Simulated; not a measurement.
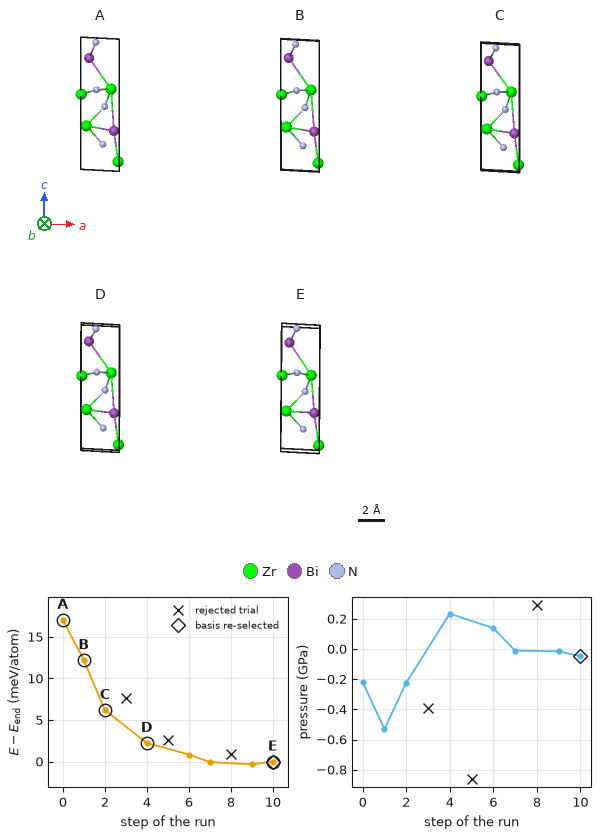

Frames of a relaxation of a crystal of Zr2BiN2 (a generated structure, set up in P1) (coarse preliminary run), marked on the history of the run. A ball-and-stick model of the cell of the calculation, seen along the b axis.

Computed with DFT PBE, scalar-relativistic, plane waves, PAW. Settings: plane-wave cutoff 420 eV; k-point mesh 6 × 4 × 2; occupations gaussian; smearing width 0.1 eV; no spin polarisation; cell and atoms relaxed; force threshold 0.04 eV/Å; at most 70 steps.

> What happens along the run?

The atom that moves furthest relative to the cell is a Zr atom (0.39 Å along [1 −2 −2]). Largest moves by element: Zr 0.39 Å, Bi 0.21 Å, N 0.14 Å. The volume changes by −4.2 %, with a 3.144 → 3.140 Å (−0.1 %), b 6.244 → 6.300 Å (+0.9 %), c 10.691 → 10.061 Å (−5.9 %), α 78.3° → 82.3°, γ 76.1° → 75.5°. Near-neighbour distances that change, for instance: Bi–Zr 4.112 → 3.403 Å, Bi–Zr 3.662 → 3.351 Å, Bi–Zr 3.026 → 3.233 Å, Bi–Zr 3.093 → 3.185 Å. Bond angles that change, for instance: Zr–N–Zr 108.0° → 104.4°, Zr–N–Zr 171.9° → 169.1°, Zr–N–Zr 149.1° → 151.5°. The space group stays P1 (No. 1). After 6 accepted moves (10 points after the start) the energy has fallen by 17.0 meV per atom. Largest force component: 0.7 eV/Å at the start, 0.038 eV/Å at the end. The pressure goes from −0.22 to −0.05 GPa. The line search rejected the trial steps at points 3, 5, 8 of the run. The SCF was repeated once at an unchanged geometry on a basis and grid sized afresh for the cell, which shifted the energy by 0.3 meV per atom at most. The run took 4.4 min on 1 thread of Intel(R) Xeon(R) Platinum 8488C (Sapphire Rapids), with other jobs on the host, peak memory 0.63 GiB. From step 0 to 1: a Bi atom moves most (0.14 Å), volume −0.7 %, energy −4.9 meV per atom. From step 1 to 2: a Zr atom moves most (0.14 Å), volume −2.5 %, energy −6.0 meV per atom. From step 2 to 4: a Bi atom moves most (0.09 Å), volume −1.5 %, energy −4.0 meV per atom. From step 4 to 10: a Zr atom moves most (0.13 Å), volume +0.6 %, energy −2.2 meV per atom.

```
step  E − E(0), meV/atom  largest force component, eV/Å  pressure, GPa  volume, Å³/atom                      note
   0                0.00                         0.7047          -0.22           19.917                          
   1               -4.85                         0.2542          -0.53           19.769                          
   2              -10.85                         0.4066          -0.22           19.273                          
   3               -9.39                         0.6900          -0.39           18.804                  rejected
   4              -14.81                         0.2004           0.23           18.976                          
   5              -14.45                         0.4519          -0.86           19.159                  rejected
   6              -16.19                         0.1479           0.14           19.034                          
   7              -17.10                         0.0881          -0.01           19.078                          
   8              -16.08                         0.1981           0.29           19.055                  rejected
   9              -17.37                         0.0371          -0.02           19.090                          
  10              -17.04                         0.0383          -0.05           19.090  same geometry, new basis
```
